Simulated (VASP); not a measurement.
# A slab model of F-SiC-F chair under F-SiC-H chair, AB, part 3 of 4

Wanted: how F-SiC-F chair under F-SiC-H chair, AB relaxes, and what it costs to take an electron out.

VASP 6.6.1; PBEsol with D3(BJ); plane waves and PAW (F, C, Si, H).

So far. Step 3 (Going on with the relaxation): The run ended after 7 ionic steps, 0.002 eV below its first step, once forces and stress met EDIFFG = -0.02.

### 4. Potential and states of the slab

A static run writes the electrostatic potential without exchange and correlation (LVHAR), which is flat in the vacuum and gives the level to count from. The dipole correction cancels the field that unlike faces would set up across the vacuum.

File INCAR:

```
SYSTEM = Si2HC2F3
PREC = Normal
ENCUT = 520
EDIFF = 1E-06
NELM = 120
ISMEAR = -1
SIGMA = 0.05
LREAL = .FALSE.
ALGO = Fast
GGA = PS
IVDW = 12
NBANDS = 39
LORBIT = 11
LWAVE = .FALSE.
LCHARG = .TRUE.
LASPH = .TRUE.
IDIPOL = 3
LDIPOL = .TRUE.
DIPOL = 0.5 0.5 0.498
LVHAR = .TRUE.
LVACPOTAV = .TRUE.
LELF = .TRUE.
NEDOS = 1500
```

File POSCAR:

```
Si2HC2F3
1.0
    3.1126089772      0.0000000000      0.0000000000
   -1.5563044886      2.6955984464      0.0000000000
    0.0000000000      0.0000000000     27.5066666667
F C Si H
3 2 2 1
Direct
    0.6666666667      0.3333333333      0.3393498329
    0.3333333333      0.6666666667      0.4705449714
    0.6666666667      0.3333333333      0.6564647362
    0.6666666667      0.3333333333      0.3915208090
    0.0000000000      0.0000000000      0.5780156046
    0.3333333333      0.6666666667      0.4120104238
    0.6666666667      0.3333333333      0.5983960371
    0.0000000000      0.0000000000      0.5377014628
```

File KPOINTS:

```
Automatic mesh
0
Gamma
12 12 1
0 0 0
```

File KPOINTS_OPT:

```
Line mode
14
Line-mode
Reciprocal
  0.00000000   0.00000000   0.00000000 GAMMA
  0.50000000   0.00000000   0.00000000 M

  0.50000000   0.00000000   0.00000000 M
  0.33333333   0.33333333   0.00000000 K

  0.33333333   0.33333333   0.00000000 K
  0.00000000   0.00000000   0.00000000 GAMMA
```

The projector-augmented-wave data sets are F, C, Si and H (PBE family, release 64).

The run is started by

```console
$ mpirun -np 4 vasp_std
```

Log:

```text
[banner, memory and clock lines left out]
running    4 mpi-ranks, on    1 nodes
 distrk:  each k-point on    4 cores,    1 groups
 distr:  one band on    1 cores,    4 groups

 POSCAR found type information on POSCAR F C SiH
 POSCAR found :  4 types and       8 ions
 [... a notice as in an earlier step ...]

 LDA part: xc-table for (Slater+PW92), standard interpolation
|                                                                             |
|           W    W    AA    RRRRR   N    N  II  N    N   GGGG   !!!           |
|           W    W   A  A   R    R  NN   N  II  NN   N  G    G  !!!           |
|           W    W  A    A  R    R  N N  N  II  N N  N  G       !!!           |
|           W WW W  AAAAAA  RRRRR   N  N N  II  N  N N  G  GGG   !            |
|           WW  WW  A    A  R   R   N   NN  II  N   NN  G    G                |
|           W    W  A    A  R    R  N    N  II  N    N   GGGG   !!!           |
|                                                                             |
|     The number of bands has been changed from the values supplied in        |
|     The orbitals not found in the WAVECAR file will be initialized with     |
|     random numbers, which is usually adequate. For correlated               |
|     calculations, however, you should redo the groundstate calculation.     |
|     I found NBANDS = 39. Now, NBANDS = 40.                                  |
|                                                                             |

 POSCAR, INCAR and KPOINTS ok, starting setup
 FFT: planning ... GRIDC
 FFT: planning ... GRID_SOFT
 FFT: planning ... GRID
 WAVECAR not read
 entering main loop
       N       E                     dE             d eps       ncg     rms          rms(c)
DAV:   1     0.249966348378E+03    0.24997E+03   -0.16085E+04  1544   0.772E+02
DAV:   2    -0.296625141568E+02   -0.27963E+03   -0.26642E+03  1992   0.202E+02
DAV:   3    -0.536436429033E+02   -0.23981E+02   -0.23738E+02  1944   0.607E+01
DAV:   4    -0.540170779115E+02   -0.37344E+00   -0.37308E+00  1912   0.876E+00
DAV:   5    -0.540227904128E+02   -0.57125E-02   -0.57123E-02  2016   0.102E+00    0.148E+01
RMM:   6    -0.499430788402E+02    0.40797E+01   -0.56281E+00  1800   0.846E+00    0.679E+00
RMM:   7    -0.496422234592E+02    0.30086E+00   -0.10989E+00  1947   0.366E+00    0.307E+00
RMM:   8    -0.495652432180E+02    0.76980E-01   -0.81974E-02  2009   0.135E+00    0.623E-01
RMM:   9    -0.495670830117E+02   -0.18398E-02   -0.23846E-02  1969   0.621E-01    0.334E-01
RMM:  10    -0.495613111080E+02    0.57719E-02   -0.33785E-03  2066   0.250E-01    0.142E-01
RMM:  11    -0.495613872109E+02   -0.76103E-04   -0.17271E-03  2056   0.155E-01    0.944E-02
RMM:  12    -0.495613445714E+02    0.42640E-04   -0.33621E-04  1977   0.789E-02    0.469E-02
RMM:  13    -0.495613605644E+02   -0.15993E-04   -0.10944E-04  2049   0.452E-02    0.231E-02
RMM:  14    -0.495614666552E+02   -0.10609E-03   -0.38182E-05  2075   0.265E-02    0.843E-03
RMM:  15    -0.495615181101E+02   -0.51455E-04   -0.14134E-05  2108   0.146E-02    0.433E-03
RMM:  16    -0.495615918494E+02   -0.73739E-04   -0.51651E-06  2008   0.806E-03    0.568E-03
RMM:  17    -0.495616153488E+02   -0.23499E-04   -0.16362E-06  1809   0.434E-03    0.173E-03
RMM:  18    -0.495616504104E+02   -0.35062E-04   -0.17564E-06  1858   0.370E-03    0.916E-04
RMM:  19    -0.495616567686E+02   -0.63582E-05   -0.34082E-07  1742   0.185E-03    0.996E-04
RMM:  20    -0.495616613920E+02   -0.46233E-05   -0.11613E-07  1717   0.115E-03    0.752E-04
RMM:  21    -0.495616637656E+02   -0.23737E-05   -0.55022E-08  1578   0.976E-04    0.445E-04
RMM:  22    -0.495616652048E+02   -0.14392E-05   -0.18770E-08  1525   0.838E-04    0.361E-04
RMM:  23    -0.495616654696E+02   -0.26478E-06   -0.35493E-09  1272   0.552E-04
|                                                                             |
|           W    W    AA    RRRRR   N    N  II  N    N   GGGG   !!!           |
|           W    W   A  A   R    R  NN   N  II  NN   N  G    G  !!!           |
|           W    W  A    A  R    R  N N  N  II  N N  N  G       !!!           |
|           W WW W  AAAAAA  RRRRR   N  N N  II  N  N N  G  GGG   !            |
|           WW  WW  A    A  R   R   N   NN  II  N   NN  G    G                |
|           W    W  A    A  R    R  N    N  II  N    N   GGGG   !!!           |
|                                                                             |
|     Did not find any points to average over, which means that no vacuum     |
|     field-free region was found. Please increase the size of  your cell     |
|     in the dimension of the dipole correction to obtain accurate            |
|     workfunction values.                                                    |
|                                                                             |

   1 F= -.50164606E+02 E0= -.50161922E+02  d E =-.536863E-02
 Start KPOINTS_OPT (optional k-point list driver)
k-point batch [1-19\42]
       N       E                     dE             ncg
DAV:   1    -0.313431177872E+04   -0.19584E+05     1528
DAV:   2    -0.836021984690E+04   -0.52259E+04     1936
DAV:   3    -0.886096067521E+04   -0.50074E+03     1952
DAV:   4    -0.886924888513E+04   -0.82882E+01     1904
DAV:   5    -0.886939527255E+04   -0.14639E+00     2040
DAV:   6    -0.886939824535E+04   -0.29728E-02     1984
DAV:   7    -0.886939833413E+04   -0.88783E-04     2096
DAV:   8    -0.886939833576E+04   -0.16328E-05     1688
DAV:   9    -0.886939833586E+04   -0.91937E-07     1408
[...]
k-point batch [39-42\42]
       N       E                     dE             ncg
DAV:   1     0.181993910742E+05   -0.70740E+03      320
DAV:   2     0.170388246183E+05   -0.11606E+04      392
DAV:   3     0.169166218406E+05   -0.12220E+03      384
DAV:   4     0.169145933202E+05   -0.20285E+01      384
DAV:   5     0.169145555352E+05   -0.37785E-01      416
DAV:   6     0.169145545739E+05   -0.96127E-03      400
DAV:   7     0.169145545491E+05   -0.24772E-04      416
DAV:   8     0.169145545484E+05   -0.68186E-06      384
```

It took 47 s on 4 MPI ranks of Intel Xeon 6975P-C (Granite Rapids), shared host; peak memory 0.93 GiB.

From OUTCAR (step 4):

```text
  LATTYP: Found a hexagonal cell.
 ALAT       =     3.1126089772
 C/A-ratio  =     8.8371738526

The static configuration has the point symmetry C_3v.

 Found     19 irreducible k-points:

   k-points           NKPTS =     19   k-points in BZ     NKDIM =     19   number of bands    NBANDS=     40

   NELECT =      38.0000    total number of electrons

 dipolmoment           0.000000      0.000000      0.143226 electrons x Angstroem

 E-fermi :  -3.1241

 k-point     1 :       0.0000    0.0000    0.0000
  band No.  band energies     occupation
    ...
     16      -5.0620      2.00000
     17      -5.0620      2.00000
     18      -3.3360      1.97158
     19      -3.0716      0.51848
     20      -3.0716      0.51845
     21       0.7576      0.00000
     22       2.2210      0.00000
     23       2.3160      0.00000
     24       2.4139      0.00000
     25       2.4139      0.00000
    ...

 k-point     2 :       0.0833    0.0000    0.0000
  band No.  band energies     occupation
    ...
     16      -5.4619      2.00000
     17      -5.1632      2.00000
     18      -3.5942      1.99983
     19      -3.1969      1.62198
     20      -3.0751      0.54590
     21       0.9745      0.00000
     22       2.1438      0.00000
     23       2.4416      0.00000
     24       2.5311      0.00000
     25       2.7409      0.00000
    ...

 Edisp (eV)   -0.60294

  Total       0.00860     0.00860    -0.05112     0.00000     0.00000     0.00000
  in kB       0.05972     0.05972    -0.35488     0.00000     0.00000     0.00000
  external pressure =       -0.08 kB  Pullay stress =        0.00 kB

  energy-cutoff  :      520.00
  volume of cell :      230.79
      direct lattice vectors                 reciprocal lattice vectors
     3.112608977  0.000000000  0.000000000     0.321273892  0.185487568  0.000000000
    -1.556304489  2.695598446  0.000000000     0.000000000  0.370975136  0.000000000
     0.000000000  0.000000000 27.506666667     0.000000000  0.000000000  0.036354823

 POSITION                                       TOTAL-FORCE (eV/Angst)
 -----------------------------------------------------------------------------------
      1.55630      0.89853      9.33438        -0.000000     -0.000000     -0.003287
     -0.00000      1.79707     12.94312        -0.000000     -0.000000     -0.002341
      1.55630      0.89853     18.05716        -0.000000      0.000000      0.003247
      1.55630      0.89853     10.76943         0.000000     -0.000000     -0.004943
      0.00000      0.00000     15.89928        -0.000000     -0.000000      0.008784
     -0.00000      1.79707     11.33303        -0.000000     -0.000000     -0.015624
      1.55630      0.89853     16.45988        -0.000000     -0.000000      0.006904
      0.00000      0.00000     14.79037        -0.000000     -0.000000      0.007260
 -----------------------------------------------------------------------------------
    total drift:                               -0.000017     -0.000030     -0.000836

  FREE ENERGIE OF THE ION-ELECTRON SYSTEM (eV)
  ---------------------------------------------------
  free  energy   TOTEN  =       -50.1646063207 eV

  energy  without entropy=      -50.1592376921  energy(sigma->0) =      -50.16192201

 vacuum level on the upper side and lower side of the slab         5.642         2.553

 total charge
# of ion       s       p       d       tot
------------------------------------------
    1        1.749   4.308   0.000   6.057
    2        1.745   4.376   0.000   6.122
    3        1.746   4.379   0.000   6.125
    4        0.828   1.628   0.000   2.455
    5        0.836   1.729   0.000   2.565
    6        0.723   0.970   0.000   1.693
    7        0.706   0.958   0.000   1.664
    8        0.603   0.046   0.000   0.649
--------------------------------------------------
tot          8.935  18.395   0.000  27.330

[... 3 parts as in an earlier step ...]

[... 7 further parts left out ...]
```

This step gave:

* electronic cycles: 23
* free energy (TOTEN): -50.1646 eV
* energy at zero smearing: -50.1619 eV
* DOS at the Fermi level: 0.6842 states/eV/cell
* dipole moment: 0, 0, 0.1432 e·Å
* vacuum levels: 5.642, 2.553 eV
* work functions of the upper and lower face: 8.766, 5.677 eV

The electronic bands at the labelled points (eV, zero at the Fermi level; # counts the bands kept):

```csv
point,#10,#11,#12,#13,#14,#15,#16,#17
Γ,-1.94,-1.94,-0.21,0.05,0.05,3.88,5.35,5.44
M,-3.42,-2.98,-2.74,-1.28,1.61,3.82,4.37,5.21
K,-4.46,-4.12,-2.99,-2.47,4.17,4.98,5.53,6.81
Γ,-1.94,-1.94,-0.21,0.05,0.05,3.88,5.35,5.44
```

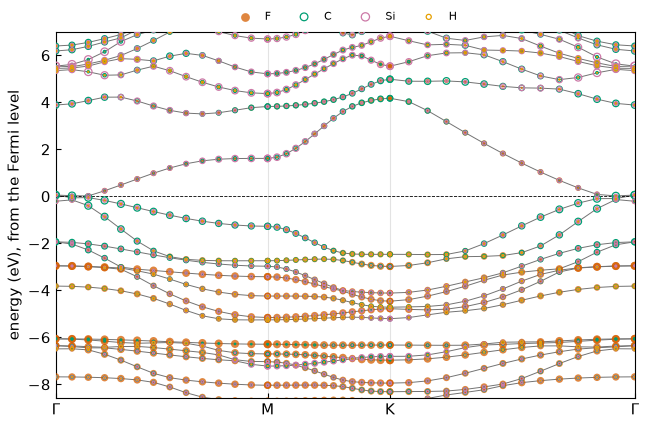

Electronic bands along the path; dots are coloured as in the legend, and their area grows with the weight.

The density of states has structure finer than the step of the table below, so its rows give means over 1 eV, whole bins alone (the curve runs from -12.0 to 7.89 eV). Peaks (eV: height): total -8.0: 5.39, -6.3: 11.5, -2.7: 5.77, 7.8: 6.58; F s -9.5: 0.155, -8.6: 0.0661, -6.3: 0.109, 6.0: 0.111; F p -8.0: 3.06, -6.3: 7.05, -4.3: 2.33, -3.1: 2.55; C s -11.5: 0.386, -10.9: 0.749, -10.7: 0.403, 6.9: 0.278; C p -6.3: 0.575, -2.7: 0.955, -1.2: 0.569, 6.0: 0.563.

Means over bins of 0.093 eV. Density of states against energy, zero at the Fermi level; means over each step; 7 of 8 lines; values in states/eV/cell:

```csv
energy (eV),total,F s,F p,C s,C p,Si s,Si p
-11,1.08,0.00568,0.0280,0.373,0.0205,0.0703,0.0643
-10,1.56,0.0515,0.528,0.0667,0.156,0.247,0.0409
-9,1.28,0.0352,0.614,0.0128,0.133,0.0375,0.0798
-8,3.16,0.0333,1.67,0.0138,0.287,0.0174,0.228
-7,4.13,0.0345,1.99,0.0441,0.383,0.262,0.151
-6,3.78,0.0361,2.31,0.0530,0.202,0.127,0.0510
-5,2.93,0.00740,1.26,0.0119,0.280,0.0838,0.203
-4,3.70,0.0117,1.67,0.0259,0.404,0.0754,0.309
-3,4.42,0.00206,2.07,0.0349,0.584,0.0374,0.278
-2,1.65,3.2e-4,0.462,0.0267,0.388,0.0148,0.132
-1,0.953,6.3e-5,0.102,0.00614,0.320,0.00698,0.119
0,0.492,0.00719,0.0396,0.00147,0.141,0.00146,0.0510
1,0.469,0.0149,0.0755,0.00444,0.0290,0.00293,0.0472
2,0.816,0.0157,0.0965,0.0122,0.0593,0.0168,0.0859
3,0.390,0.00815,0.0555,0.0106,0.0389,0.00587,0.0314
4,1.76,0.0321,0.204,0.149,0.145,0.0816,0.106
5,1.71,0.0214,0.0828,0.0489,0.150,0.0769,0.181
6,3.24,0.0545,0.173,0.0736,0.268,0.180,0.301
7,2.96,0.0235,0.163,0.133,0.206,0.178,0.209
```

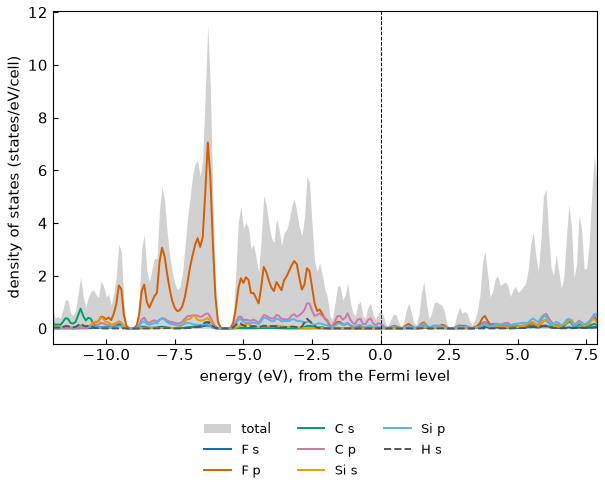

Density of states, plotted against energy.

The planar average of the electrostatic potential oscillates, so the rows of the table below give means over windows of 2 Å about each position, cut where the curve ends. Its maxima inside the range that stand out by 2 % of the span (Å: eV): 10.0: -0.542, 12.4: -1.14, 13.9: 4.41, 17.4: 1.98, 27.0: 8.77. Its minima: 9.5: -3.37, 11.2: -20.7, 12.9: -3.91, 16.3: -17.9, 18.0: -0.613.

Zero at the Fermi level. Table of planar average of the electrostatic potential by height; means over each step:

```
height (Å)  planar average of the electrostatic potential (eV)
         0                                                5.77
         2                                                5.68
         4                                                5.68
         6                                                5.68
         8                                                5.03
        10                                               -5.52
        12                                               -9.16
        14                                                2.43
        16                                               -8.98
        18                                                2.18
        20                                                8.72
        22                                                8.77
        24                                                8.77
        26                                                8.77
```

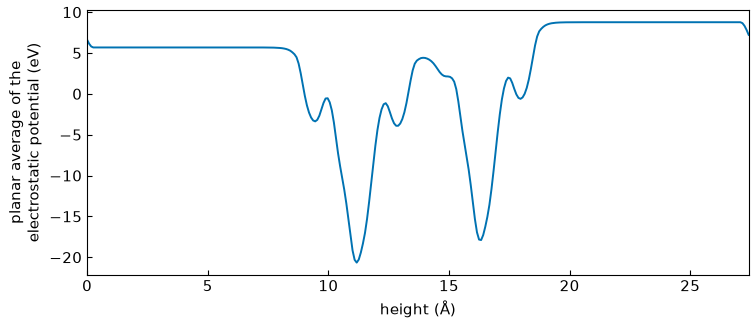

Planar average of the electrostatic potential, plotted against height.

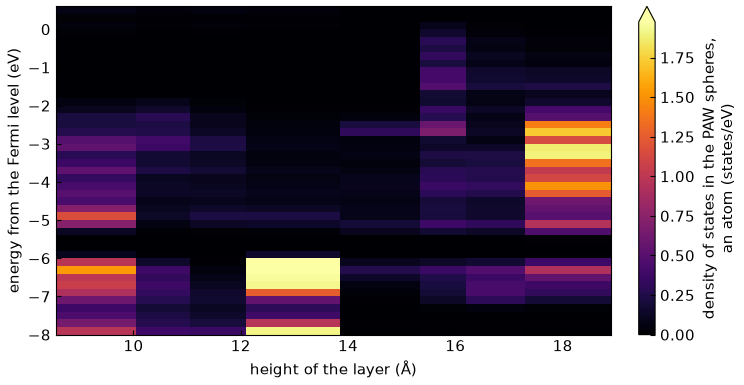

Density of states in the PAW spheres, an atom over height of the layer and energy from the Fermi level.

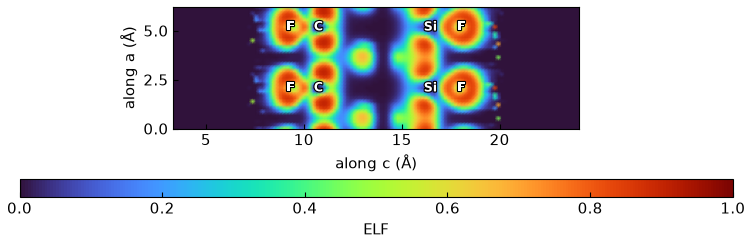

ELF in the ca plane at fractional y = 0.333, with atoms of F and C and Si within 0.2 Å of it. It is the smooth field of the valence electrons, not physical close to the nuclei. The far vacuum is left out of the map.

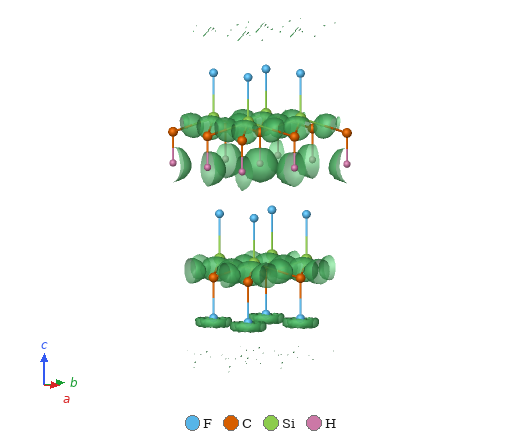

Surface of ELF = 0.85. 2×2×1 cells are drawn.

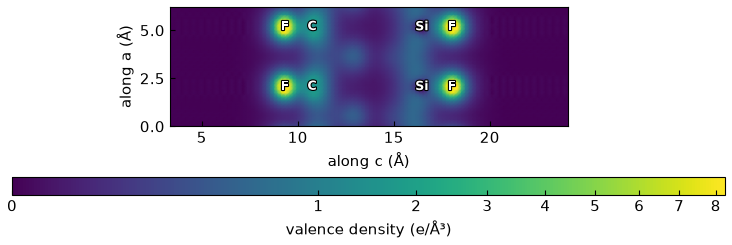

Valence density in the ca plane at fractional y = 0.333, with atoms of F and C and Si within 0.2 Å of it. It is the smooth field of the valence electrons, not physical close to the nuclei. The colour scale is stretched toward low values. The far vacuum is left out of the map.

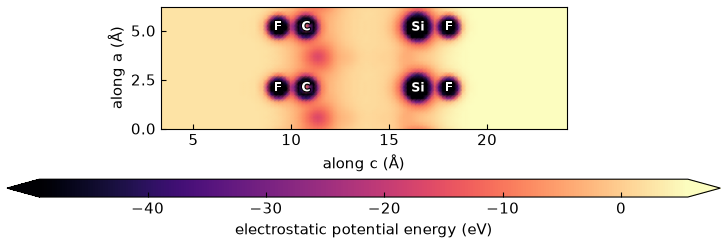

Electrostatic potential energy in the ca plane at fractional y = 0.333, with atoms of F and C and Si within 0.2 Å of it. With pseudopotentials it is smooth inside the atoms' cores, unlike the true potential. The far vacuum is left out of the map.

The map of layer states is cut here 0.5 eV above the Fermi level, so it leaves out the states above that.

The vacuum level lies 8.77 eV above the Fermi level at the upper face; the two faces differ by 3.09 eV, the step that the slab's dipole of 0.143 e·Å makes.

VASP counts the dipole in electrons times Å, so a positive number points the physical dipole along −c.

The program found no field-free point at its default tolerance, but its printed level agrees with the flat part of the planar average.

On this mesh the fine structure of the density of states is sampling noise, and high empty states may be cut by the number of bands.

(Part 3 of 4 ends here.)

[Lines on the potential files, build, host, timing and source positions are cut from VASP's logs without a mark.]

[Logs are printed without paths, hosts, clocks, repeated set-up lines and the standing remarks that a program may print on its own settings, such as how far it seeks lower states.]

[Hosts, paths, dates, database ids (printed as entryN), source tags and the programs' standing remarks are cut or masked in the printed files.]

[Runs that stopped without an error message from VASP are left out.]

[In band tables of VASP the shares of atoms and orbitals are scaled to a sum of 1 inside the atoms' spheres.]
